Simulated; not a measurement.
# Scatterers in a As chain started as a strip of triangles, part 2 of 3

Wanted: T(E), conductance and thermopower of the chain with each of a few defects.

DFT PBE, plane waves, PAW; relaxation of a chain's period (the session's first sound run).

So far. Step 2 (Relaxing the period): The cell's length comes to 2.586 Å with no moment.

## Step 3: The wire at its relaxed period

This step: DFT PBE, plane waves, PAW; channels and complex bands of a perfect chain.

At the relaxed period the Bloch states of the perfect chain are found at each energy: those that move forward count the open channels, and those that decay describe how a disturbance dies away inside the wire itself. An energy step of 0.035 eV is under the 0.039 eV that the program asks for its thermal average at 300 K.

input.yaml reads:

```yaml
crystal:
  lattice:
    - [9.0, 0.0, 0.0]
    - [0.0, 7.5, 0.0]
    - [0.0, 0.0, 2.586277016]
  atoms:
    - { symbol: As, position: [0.374392725, 0.5, 0.0] }
    - { symbol: As, position: [0.625607275, 0.5, 0.5] }
kpoints:
  mp_grid: { grid: [1, 1, 31] }
scf:
  occupations: { method: fermi_dirac, width: 0.05 }
hamiltonian:
  xc: pbe
output:
  transmission:
    e_range: [-2, 2]
    de: 0.035
    kmesh: [1, 1]
    reduced_basis: true
    leads: [[0, 0]]
```

Started as:

```
> dft run input.yaml --threads 4 --pin off --max-ram 8192MiB --backend cpu --events-out ev --progress --plain --runs-dir out
```

Numbers of over 12 decimals in the logs are rounded to 6 here.

What it wrote:

```text
[...]
Crystal: 2 atoms, lattice volume = 174.574 Å³
Basis set: ecut = 420 eV, 3435 PW (Γ)
Bands: 19, of which v1, the nominal top of the filled ones, is band 15 counted from 1 (14 counted from 0)
Symmetry: 8 space group operations
[...]
k-points: 16 of 31
[...]
SCF iter   1: F=—  HF=-9710.595422 eV  |F-HF|=—  |Δ(HF+E_count)|=         —  Δρ=2.65e-3  dr2=3.50e-2  ethr=1.77e-3  ⟨swp⟩=6.4  Hψ=1497  notcnv=0
[...]
SCF iter   7: F=-9710.593566 eV  HF=-9710.593566 eV  |F-HF|=3.86e-9  |Δ(HF+E_count)|=   8.50e-8  Δρ=1.69e-6  dr2=4.48e-9  ethr=2.21e-10  ⟨swp⟩=4.0  Hψ=958  notcnv=0
SCF 1 converged in 7 iterations: F = -9710.593566 eV  dr2 = 4.48e-9
[...]
transmission: 4 of 24 steps passed
transmission: 8 of 24 steps passed
[...]
transmission: 24 of 24 steps passed
SCF converged after 7 iterations
Free energy (F): -9710.593566 eV
[...]
Internal energy: -9710.578916 eV  (E = F + TS)
E sigma→0 (E₀):  -9710.586241 eV
Entropy (-TS):   -0.014650 eV (-7.325 meV/atom)
Fermi energy:    -0.857303 eV
[...]
--- Band table (eV; the first three rows and the last of 16) ---
  k-point 0: bands = [... 11 lower, -11.6199, -4.8754, -4.2946, -1.7717, 1.0804, 2.3267, 3.4635, 4.4322]
  k-point 1: bands = [... 11 lower, -11.5982, -4.8528, -4.2721, -1.7510, 1.0973, 2.3498, 3.4865, 4.4553]
  k-point 2: bands = [... 11 lower, -11.5332, -4.7851, -4.2049, -1.6889, 1.1462, 2.4190, 3.5552, 4.2744]
  k-point 15: bands = [... 11 lower, -9.3426, -5.7799, -5.2537, 0.0006, 0.2029, 0.3231, 0.7494, 5.8462]
--- Transmission ---
  basis      : 595 plane waves across, 4 finite elements along
  points     : 1, standing for a mesh of 1 x 1
  filling    : by the input's occupations and mesh, since the crystals that have channels conduct as metals do. If one of these is a semiconductor, that mesh has misplaced its level
  energies   : 115 from -2.000000 to 1.990000 eV about the Fermi level, 0.035000 eV apart; the leads are filled to 0.000000 eV, and channels, transmission and decay are at -0.005000 eV
  crystal 0  : As2, at the sites [0, 0], period 2.5863 Å: whole cells are its period
    offset         : up to 0.0000 Å between an atom of the period and one for which it stands
    filled         : 23.6 meV over the level at which it is neutral
    channels       : 5.000000e0 a spin
    conductance    : 5.7393e14 S/m² at 300 K; may be off by some 0.0 % by where its bands' edges are placed, 0.0 % from the distance to neutral
```

Run time: 22 s. Hardware: 4 threads of Arm Neoverse V2, shared host; peak memory 0.72 GiB.

In the SCF lines HF is the Harris–Foulkes energy and dr2 the Hartree energy of the density residual, in eV; the loop may stop once dr2 is under the threshold and the program's other checks hold. Hψ counts applications of the Hamiltonian.

Numbers from this step:

| Property | Result |
| --- | --- |
| energy at zero smearing | -9710.5862 eV |
| channels at the energy nearest the Fermi level, one spin | 5 |
| conductance of the lead as this run defines it | 5.000 G₀ |
| band gap | 0 eV |

Open channels of the lead, one spin against energy, zero at the Fermi level:

```tsv
energy (eV)	open channels of the lead, one spin
-2.000	4
-1.790	2
-1.615	2
-1.405	2
-1.195	2
-0.985	2
-0.810	3
-0.600	3
-0.390	5
-0.215	5
-0.005	5
0.205	5
0.415	5
0.590	5
0.800	5
1.010	5
1.185	5
1.395	5
1.605	3
1.815	3
```

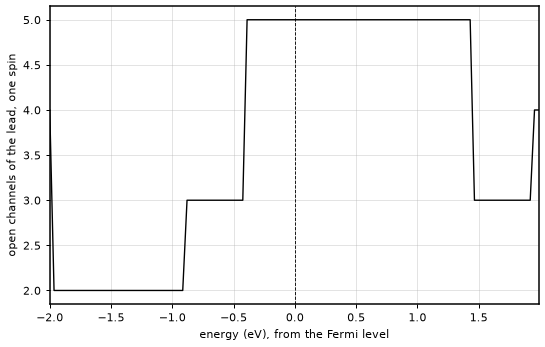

Open channels of the lead, one spin, plotted against energy.

The slowest values at each energy, most degenerate partners merged, listed up to 1.5 1/Å. The Im kz of the slowest decaying states by energy, zero at the Fermi level:

```tsv
energy (eV)	decay 1 (Å⁻¹)	decay 2 (Å⁻¹)	decay 3 (Å⁻¹)	decay 4 (Å⁻¹)
-2.0000	0.556	1.06	1.17	1.29
-1.7550	0.0716	0.491	1.03	1.15
-1.5100	0.0919	0.415	0.999	1.12
-1.2650	0.0983	0.320	0.965	1.09
-0.9850	0.0935	0.144	0.925	1.05
-0.7400	0.0781	0.888	1.02	1.16
-0.4950	0.0429	0.849	0.988	1.13
-0.2500	0.808	0.955	1.10	1.21
-0.0050	0.764	0.920	1.07	1.19
0.2400	0.718	0.884	1.04	1.16
0.4850	0.667	0.847	1.01	1.13
0.7650	0.604	0.802	0.969	1.10
1.0100	0.541	0.760	0.935	1.07
1.2550	0.469	0.716	0.900	1.04
1.5000	0.0730	0.380	0.669	0.863
1.7450	0.152	0.257	0.618	0.825
```

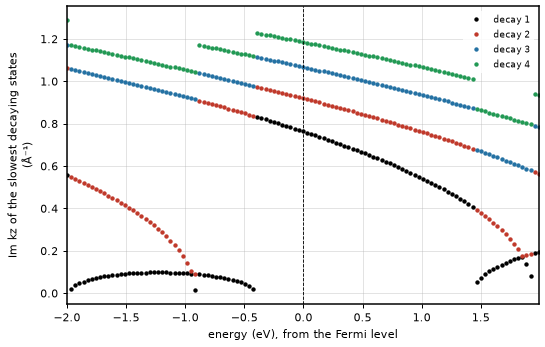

Im kz of the slowest decaying states against energy.

By hand: the program gives 5.7393 × 10^14 S/m² over the cell's cross-section of 67.50 Å² = 6.750 × 10^-19 m², so one cell conducts 3.874 × 10^-4 S. Divided by G0 = 2e²/h = 7.748 × 10^-5 S this is 5.00 G0, a resistance of 2.58 kΩ.

At the computed energy nearest the Fermi level there are 5 channels a spin, and the thermal average gives 5.00 G₀.

## Step 4: Relaxing the junction

This step: DFT PBE, plane waves, PAW; relaxation of a junction in a chain, ends held.

System of this step: As chain started as a strip of triangles, one As replaced by C. The cell holds 18 atoms: 17 As and 1 C. Its edges and angles: a = 9.000 Å, b = 7.500 Å, c = 23.276 Å, α = 90.0°, β = 90.0°, γ = 90.0°. Regions: held atoms, 12 atoms (12 As); free atoms, 6 atoms (5 As and 1 C). Vacuum lies along a and b. The structure's axis is c.

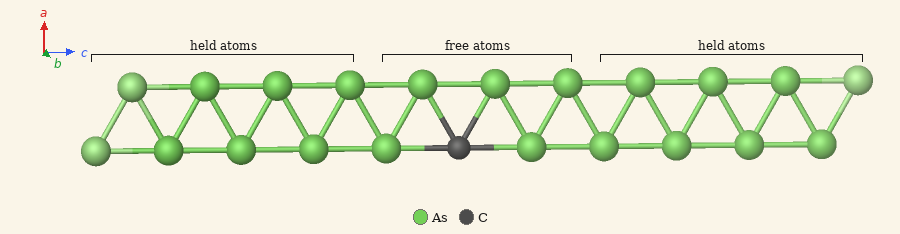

The cell of this step (arsenic green, carbon dark grey). Some periodic images of atoms are drawn too.

6 atoms at the defect are free to relax, while 12 stay where the perfect chain has them, so that the ends still repeat as a lead.

input.yaml reads:

```yaml
crystal:
  lattice:
    - [9.0, 0.0, 0.0]
    - [0.0, 7.5, 0.0]
    - [0.0, 0.0, 23.2764931437]
  atoms:
    - { symbol: As, position: [0.374392725, 0.5, 0.0] }
    - { symbol: As, position: [0.625607275, 0.5, 0.055555556] }
    - { symbol: As, position: [0.374392725, 0.5, 0.111111111] }
    - { symbol: As, position: [0.625607275, 0.5, 0.166666667] }
    - { symbol: As, position: [0.374392725, 0.5, 0.222222222] }
    - { symbol: As, position: [0.625607275, 0.5, 0.277777778] }
    - { symbol: As, position: [0.374392725, 0.5, 0.333333333] }
    - { symbol: As, position: [0.625607275, 0.5, 0.388888889] }
    - { symbol: C, position: [0.374392725, 0.5, 0.444444444] }
    - { symbol: As, position: [0.625607275, 0.5, 0.5] }
    - { symbol: As, position: [0.374392725, 0.5, 0.555555556] }
    - { symbol: As, position: [0.625607275, 0.5, 0.611111111] }
    - { symbol: As, position: [0.374392725, 0.5, 0.666666667] }
    - { symbol: As, position: [0.625607275, 0.5, 0.722222222] }
    - { symbol: As, position: [0.374392725, 0.5, 0.777777778] }
    - { symbol: As, position: [0.625607275, 0.5, 0.833333333] }
    - { symbol: As, position: [0.374392725, 0.5, 0.888888889] }
    - { symbol: As, position: [0.625607275, 0.5, 0.944444444] }
kpoints:
  mp_grid: { grid: [1, 1, 3] }
scf:
  occupations: { method: fermi_dirac, width: 0.05 }
hamiltonian:
  xc: pbe
relax:
  constraints: [{ sites: [0, 1, 2, 3, 4, 5, 12, 13, 14, 15, 16, 17] }]
  f_tol: 0.03
  max_steps: 40
```

What it wrote:

```text
Warning: crystal.symmetry: narrowed to the stabiliser of the relax constraints — unitary ops 4 → 2; lowered at sites 5, 11 (the operations that carried what is held of a site onto what its image site leaves free; the constrained walk keeps no symmetry that its constraints do not admit)
[...]
Crystal: 18 atoms, lattice volume = 1571.163 Å³
Basis set: ecut = 420 eV, 30727 PW (Γ), exchange–correlation on 128×108×320 points (8 copies of the dense FFT grid, shifted against one another)
Bands: 156, of which v1, the nominal top of the filled ones, is band 130 counted from 1 (129 counted from 0)
Symmetry: 2 space group operations
k-points: 2 of 3 (time reversal used)
[...]
SCF iter   1: F=—  HF=-82785.457480 eV  |F-HF|=—  |Δ(HF+E_count)|=         —  Δρ=3.04e-3  dr2=4.05e-1  ethr=1.77e-3  ⟨swp⟩=6.0  Hψ=1008  notcnv=0  defer=17
[...]
SCF iter   7: F=-82785.437612 eV  HF=-82785.437618 eV  |F-HF|=6.10e-6  |Δ(HF+E_count)|=   1.67e-6  Δρ=7.84e-6  dr2=7.28e-6  ethr=8.69e-9  ⟨swp⟩=4.0  Hψ=917  notcnv=0
SCF 1 converged in 7 iterations: F = -82785.437612 eV  dr2 = 7.28e-6
[...]
relax step   1: F+E_penalty+E_count = -82785.43761150 eV  Δ(F+E_penalty+E_count) = +0.000e0 eV  max|allowed force component| = 2.107e0 eV/Å  Δτ_max = 0.0000 Å  (7 SCF iters, dr2 threshold 2.25e-5 eV, accepted)
[...]
SCF iter   1: F=—  HF=-82786.326861 eV  |F-HF|=—  |Δ(HF+E_count)|=         —  Δρ=4.26e-3  dr2=5.87e-1  ethr=1.96e-4  ⟨swp⟩=1.5  Hψ=938  notcnv=0  defer=22
eigensolver tolerance schedule calibrated: the retry pair's looser diagonalisation under-reported the residual by θ = 0.13 (0.11/decade); ethr = c·dr2/N_el runs at the constant in force after the calibration composes with the one it found (an armed cap, an earlier calibration), c = 7.9e-2
[...]
SCF iter   2: F=—  HF=-82786.264525 eV  |F-HF|=—  |Δ(HF+E_count)|=   6.23e-2  Δρ=8.73e-4  dr2=1.31e-2  ethr=1.79e-4  ⟨swp⟩=2.5  Hψ=377  notcnv=0  defer=22
[...]
SCF iter   6: F=-82786.267771 eV  HF=-82786.267773 eV  |F-HF|=2.28e-6  |Δ(HF+E_count)|=   1.09e-7  Δρ=1.04e-5  dr2=4.45e-6  ethr=1.49e-8  ⟨swp⟩=4.0  Hψ=847  notcnv=0
SCF 2 converged in 6 iterations: F = -82786.267771 eV  dr2 = 4.45e-6
[...]
relax step   2: F+E_penalty+E_count = -82786.26777081 eV  Δ(F+E_penalty+E_count) = -8.302e-1 eV  max|allowed force component| = 2.160e0 eV/Å  Δτ_max = 0.1950 Å  (6 SCF iters, dr2 threshold 1.00e-4 eV, accepted)
SCF iter   1: F=—  HF=-82786.909582 eV  |F-HF|=—  |Δ(HF+E_count)|=         —  Δρ=4.78e-3  dr2=6.03e-1  ethr=1.97e-3  ⟨swp⟩=3.5  Hψ=588  notcnv=0  defer=23
[...]
SCF iter   6: F=-82786.810910 eV  HF=-82786.810916 eV  |F-HF|=5.44e-6  |Δ(HF+E_count)|=   8.84e-7  Δρ=1.49e-5  dr2=9.39e-6  ethr=2.53e-8  ⟨swp⟩=4.0  Hψ=905  notcnv=0
SCF 3 converged in 6 iterations: F = -82786.810910 eV  dr2 = 9.39e-6
[...]
relax step   3: F+E_penalty+E_count = -82786.81091014 eV  Δ(F+E_penalty+E_count) = -5.431e-1 eV  max|allowed force component| = 1.323e0 eV/Å  Δτ_max = 0.1951 Å  (6 SCF iters, dr2 threshold 1.00e-4 eV, accepted)
[... from here on, the SCF cycles and remarks between the steps are left out ...]
relax step   4: F+E_penalty+E_count = -82787.04750603 eV  Δ(F+E_penalty+E_count) = -2.366e-1 eV  max|allowed force component| = 9.076e-1 eV/Å  Δτ_max = 0.1949 Å  (6 SCF iters, dr2 threshold 1.00e-4 eV, accepted)
relax step   5: F+E_penalty+E_count = -82787.27187681 eV  Δ(F+E_penalty+E_count) = -2.244e-1 eV  max|allowed force component| = 9.015e-1 eV/Å  Δτ_max = 0.1958 Å  (6 SCF iters, dr2 threshold 1.00e-4 eV, accepted)
relax step   6: F+E_penalty+E_count = -82787.43308593 eV  Δ(F+E_penalty+E_count) = -1.612e-1 eV  max|allowed force component| = 5.001e-1 eV/Å  Δτ_max = 0.2000 Å  (6 SCF iters, dr2 threshold 1.00e-4 eV, accepted)
relax step   7: F+E_penalty+E_count = -82787.62572203 eV  Δ(F+E_penalty+E_count) = -1.926e-1 eV  max|allowed force component| = 1.361e0 eV/Å  Δτ_max = 0.1959 Å  (6 SCF iters, dr2 threshold 7.70e-5 eV, accepted)
relax step   8: F+E_penalty+E_count = -82788.17926170 eV  Δ(F+E_penalty+E_count) = -5.535e-1 eV  max|allowed force component| = 9.794e-1 eV/Å  Δτ_max = 0.1948 Å  (6 SCF iters, dr2 threshold 1.00e-4 eV, accepted)
relax step   9: F+E_penalty+E_count = -82788.39018963 eV  Δ(F+E_penalty+E_count) = -2.109e-1 eV  max|allowed force component| = 1.948e0 eV/Å  Δτ_max = 0.1949 Å  (5 SCF iters, dr2 threshold 1.00e-4 eV, accepted)
relax step  10: F+E_penalty+E_count = -82788.62607989 eV  Δ(F+E_penalty+E_count) = -2.359e-1 eV  max|allowed force component| = 3.539e-1 eV/Å  Δτ_max = 0.1932 Å  (5 SCF iters, dr2 threshold 1.00e-4 eV, accepted)
relax step  11: F+E_penalty+E_count = -82788.68202716 eV  Δ(F+E_penalty+E_count) = -5.595e-2 eV  max|allowed force component| = 6.528e-1 eV/Å  Δτ_max = 0.0892 Å  (6 SCF iters, dr2 threshold 7.83e-6 eV, accepted)
relax step  12: F+E_penalty+E_count = -82788.86241798 eV  Δ(F+E_penalty+E_count) = -1.804e-1 eV  max|allowed force component| = 5.764e-1 eV/Å  Δτ_max = 0.1938 Å  (7 SCF iters, dr2 threshold 2.66e-5 eV, accepted)
relax step  13: F+E_penalty+E_count = -82789.08412658 eV  Δ(F+E_penalty+E_count) = -2.217e-1 eV  max|allowed force component| = 6.582e-1 eV/Å  Δτ_max = 0.1948 Å  (6 SCF iters, dr2 threshold 1.00e-4 eV, accepted)
relax step  14: F+E_penalty+E_count = -82789.22934474 eV  Δ(F+E_penalty+E_count) = -1.452e-1 eV  max|allowed force component| = 6.110e-1 eV/Å  Δτ_max = 0.1951 Å  (6 SCF iters, dr2 threshold 1.00e-4 eV, accepted)
relax step  15: F+E_penalty+E_count = -82789.31161658 eV  Δ(F+E_penalty+E_count) = -8.227e-2 eV  max|allowed force component| = 3.571e-1 eV/Å  Δτ_max = 0.2000 Å  (5 SCF iters, dr2 threshold 1.00e-4 eV, accepted)
relax step  16: F+E_penalty+E_count = -82789.35251061 eV  Δ(F+E_penalty+E_count) = -4.089e-2 eV  max|allowed force component| = 6.556e-1 eV/Å  Δτ_max = 0.1952 Å  (6 SCF iters, dr2 threshold 4.35e-5 eV, accepted)
relax step  17: F+E_penalty+E_count = -82789.41438703 eV  Δ(F+E_penalty+E_count) = -6.188e-2 eV  max|allowed force component| = 3.613e-1 eV/Å  Δτ_max = 0.1946 Å  (5 SCF iters, dr2 threshold 1.00e-4 eV, accepted)
relax step  18: F+E_penalty+E_count = -82789.46749655 eV  Δ(F+E_penalty+E_count) = -5.311e-2 eV  max|allowed force component| = 3.373e-1 eV/Å  Δτ_max = 0.1944 Å  (6 SCF iters, dr2 threshold 3.96e-5 eV, accepted)
relax step  19: F+E_penalty+E_count = -82789.54297126 eV  Δ(F+E_penalty+E_count) = -7.547e-2 eV  max|allowed force component| = 2.968e-1 eV/Å  Δτ_max = 0.1949 Å  (7 SCF iters, dr2 threshold 3.46e-5 eV, accepted)
relax step  20: F+E_penalty+E_count = -82789.63697374 eV  Δ(F+E_penalty+E_count) = -9.400e-2 eV  max|allowed force component| = 1.885e-1 eV/Å  Δτ_max = 0.1967 Å  (7 SCF iters, dr2 threshold 6.82e-5 eV, accepted)
relax step  21: F+E_penalty+E_count = -82789.72520127 eV  Δ(F+E_penalty+E_count) = -8.823e-2 eV  max|allowed force component| = 2.421e-1 eV/Å  Δτ_max = 0.1946 Å  (8 SCF iters, dr2 threshold 1.43e-5 eV, accepted)
relax step  22: F+E_penalty+E_count = -82789.80999795 eV  Δ(F+E_penalty+E_count) = -8.480e-2 eV  max|allowed force component| = 2.390e-1 eV/Å  Δτ_max = 0.1950 Å  (7 SCF iters, dr2 threshold 2.36e-5 eV, accepted)
relax step  23: F+E_penalty+E_count = -82789.88673936 eV  Δ(F+E_penalty+E_count) = -7.674e-2 eV  max|allowed force component| = 3.269e-1 eV/Å  Δτ_max = 0.1949 Å  (7 SCF iters, dr2 threshold 5.57e-5 eV, accepted)
relax step  24: F+E_penalty+E_count = -82789.95961830 eV  Δ(F+E_penalty+E_count) = -7.288e-2 eV  max|allowed force component| = 2.039e-1 eV/Å  Δτ_max = 0.2000 Å  (6 SCF iters, dr2 threshold 1.00e-4 eV, accepted)
relax step  25: F+E_penalty+E_count = -82790.00907842 eV  Δ(F+E_penalty+E_count) = -4.946e-2 eV  max|allowed force component| = 1.023e-1 eV/Å  Δτ_max = 0.1920 Å  (7 SCF iters, dr2 threshold 1.62e-5 eV, accepted)
relax step  26: F+E_penalty+E_count = -82790.03413911 eV  Δ(F+E_penalty+E_count) = -2.506e-2 eV  max|allowed force component| = 1.029e-1 eV/Å  Δτ_max = 0.2000 Å  (8 SCF iters, dr2 threshold 2.63e-6 eV, accepted)
relax step  27: F+E_penalty+E_count = -82790.04909668 eV  Δ(F+E_penalty+E_count) = -1.496e-2 eV  max|allowed force component| = 1.480e-1 eV/Å  Δτ_max = 0.1941 Å  (9 SCF iters, dr2 threshold 2.66e-6 eV, accepted)
relax step  28: F+E_penalty+E_count = -82790.05358329 eV  Δ(F+E_penalty+E_count) = -4.487e-3 eV  max|allowed force component| = 9.010e-2 eV/Å  Δτ_max = 0.0920 Å  (7 SCF iters, dr2 threshold 2.19e-5 eV, accepted)
relax step  29: F+E_penalty+E_count = -82790.05433706 eV  Δ(F+E_penalty+E_count) = -7.538e-4 eV  max|allowed force component| = 5.303e-2 eV/Å  Δτ_max = 0.0178 Å  (7 SCF iters, dr2 threshold 3.01e-6 eV, accepted)
relax step  30: F+E_penalty+E_count = -82790.05448150 eV  Δ(F+E_penalty+E_count) = -1.444e-4 eV  max|allowed force component| = 3.509e-2 eV/Å  Δτ_max = 0.0378 Å  (8 SCF iters, dr2 threshold 9.74e-7 eV, accepted)
SCF iter   1: F=—  HF=-82790.054714 eV  |F-HF|=—  |Δ(HF+E_count)|=         —  Δρ=2.30e-4  dr2=1.34e-3  ethr=3.34e-6  ⟨swp⟩=2.0  Hψ=490  notcnv=0  defer=28
[...]
SCF iter   7: F=-82790.054661 eV  HF=-82790.054662 eV  |F-HF|=4.52e-8  |Δ(HF+E_count)|=   7.03e-9  Δρ=9.86e-7  dr2=5.63e-8  ethr=3.86e-11  ⟨swp⟩=4.0  Hψ=926  notcnv=0
SCF 31 converged in 7 iterations: F = -82790.054661 eV  dr2 = 5.63e-8
relax step  31: F+E_penalty+E_count = -82790.05466149 eV  Δ(F+E_penalty+E_count) = -1.800e-4 eV  max|allowed force component| = 1.046e-2 eV/Å  Δτ_max = 0.0138 Å  (7 SCF iters, accepted)
SCF converged after 7 iterations
Free energy (F): -82790.054661 eV
[...]
Internal energy: -82789.904332 eV  (E = F + TS)
E sigma→0 (E₀):  -82789.979497 eV
Entropy (-TS):   -0.150330 eV (-8.352 meV/atom)
Fermi energy:    -1.088217 eV
[...]
--- Forces (eV/Å), atoms counted from 1 ---
  atom   1  As     0.51529549     0.00000000    -0.37087915
  atom   2  As    -0.58509199     0.00000000     0.52252966
  atom   3  As     0.19794929     0.00000000     0.31712589
  atom   4  As    -0.31817710     0.00000000    -0.23176286
  atom   5  As     1.28210192     0.00000000    -0.00699547
  atom   6  As    -0.83801984     0.00000000     0.24071346
  atom   7  As    -0.00050529     0.00000000     0.00408529
  atom   8  As    -0.00100418     0.00000000    -0.00017205
  atom   9  C      0.01045728     0.00000000    -0.00156025
  atom  10  As     0.00126516     0.00000000    -0.00472680
  atom  11  As    -0.00744923     0.00000000     0.00723372
  atom  12  As    -0.00218569     0.00000000    -0.00097634
  atom  13  As     1.05363447     0.00000000     1.57876654
  atom  14  As    -0.46898953     0.00000000    -1.35249024
  atom  15  As    -0.50959179     0.00000000    -0.71378533
  atom  16  As    -0.47496785     0.00000000     0.25068256
  atom  17  As     0.16227621     0.00000000    -0.36124485
  atom  18  As    -0.01695403     0.00000000     0.12348233
  max |Σ_I F_I| component: 4.33e-5 eV/Å
--- Relaxed structure (31 steps of the walk, 31 accepted, 0 SCFs on fresh bases) ---
  F+E_penalty+E_count = -82790.05466149 eV   max|allowed force component| = 1.046e-2 eV/Å
  atoms:
    - { symbol: As, position: [0.374393, 0.5, -5.555553914281407e-11] }
    - { symbol: As, position: [0.625607275, 0.5, 0.055556] }
    - { symbol: As, position: [0.374393, 0.5, 0.111111] }
    - { symbol: As, position: [0.625607275, 0.5, 0.166667] }
    - { symbol: As, position: [0.374393, 0.5, 0.222222] }
    - { symbol: As, position: [0.625607275, 0.5, 0.277778] }
    - { symbol: As, position: [0.531600, 0.5, 0.374096] }
    - { symbol: As, position: [0.770440, 0.5, 0.417478] }
    - { symbol: C, position: [0.734170, 0.5, 0.496940] }
    - { symbol: As, position: [0.913416, 0.5, 0.539415] }
    - { symbol: As, position: [0.554208, 0.5, 0.545647] }
    - { symbol: As, position: [0.736087, 0.5, 0.619078] }
    - { symbol: As, position: [0.374393, 0.5, 0.666667] }
    - { symbol: As, position: [0.625607275, 0.5, 0.722222] }
    - { symbol: As, position: [0.374393, 0.5, 0.777778] }
    - { symbol: As, position: [0.625607275, 0.5, 0.833333] }
    - { symbol: As, position: [0.374393, 0.5, 0.888889] }
    - { symbol: As, position: [0.625607275, 0.5, 0.944444] }
```

It took 4.3 min on 4 threads; peak memory 2.2 GiB.

(Continued in part 3 of 3.)

[Logs are printed without paths, hosts, clocks, repeated set-up lines and the standing remarks that a program may print on its own settings, such as how far it seeks lower states.]

[Hosts, paths, dates, database ids (printed as entryN), source tags and the programs' standing remarks are cut or masked in the printed files.]
